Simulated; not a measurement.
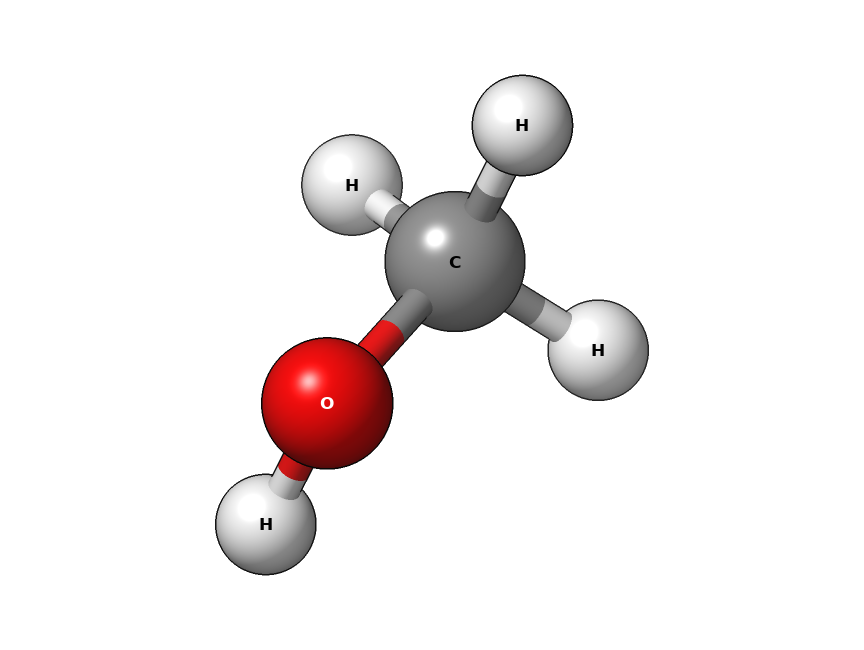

Source: calculation with the program.

Description:

Formula CH4O. Its SMILES string is `CO`. It has no ring. Among its groups: alcohol. The point group is Cs. Coordination: 1 C tetrahedral; 1 O bent.

The PBE0-D4/def2-TZVP relaxation behind this (6 atoms in its input) needed 2 s (wall time) on 2 threads of Intel Xeon 6975P-C. The host was shared with other jobs. The program was a development build.
